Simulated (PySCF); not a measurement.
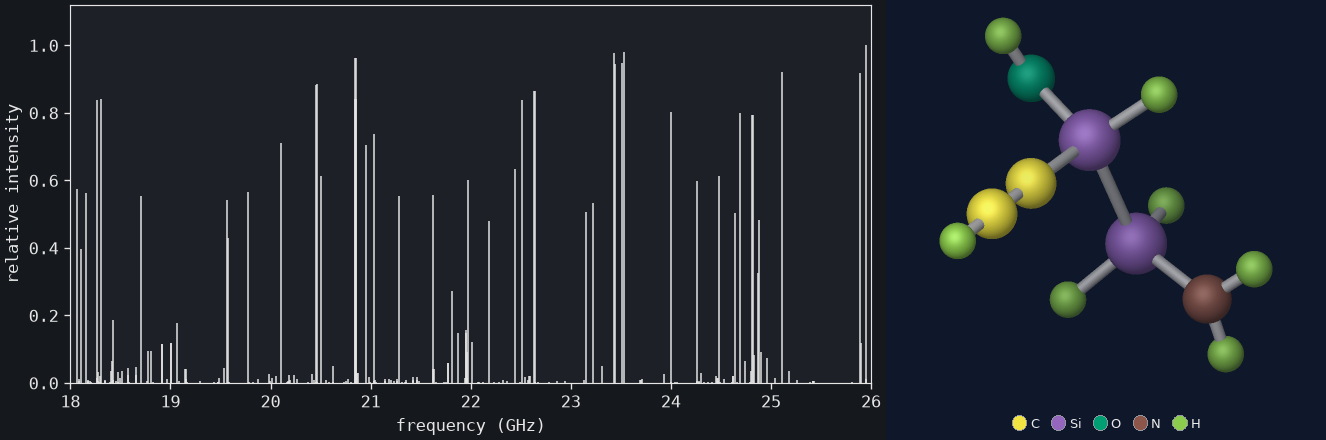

C₂H₇NOSi₂, SMILES C#C[Si@H](O)[SiH2]N. Simulated rotational absorption lines between 18 and 26 GHz at 3 K: rigid rotor with the equilibrium constants and dipole of one optimised conformer (PBE0-D3(BJ)/def2-SVP, PySCF), commonest isotopes; no centrifugal distortion, hyperfine structure, internal rotation or nuclear-spin weights; lines within 1 MHz of each other are summed.

What are the rotational constants, and what kind of rotor is it?

Answer. Rotational constants A, B, C = 2.790, 1.519, 1.089 GHz; Ray's κ = −0.49, an asymmetric top on the prolate side.

Which dipole components drive the lines?

Answer.
|μa|, |μb|, |μc| = 0.06, 1.02, 0.93 D; b-type lines carry 62 % of the intensity in this range.

Caveats: coarse grid, loose stop and no frequency check, small forces are noise and the end may be a saddle.

Timing: the PBE0-D3(BJ)/def2-SVP geometry optimisation behind this (13 atoms in its input) took 3 min of wall time on one thread of Arm Neoverse V1, with a peak memory of 0.53 GiB. The host was shared with other jobs.
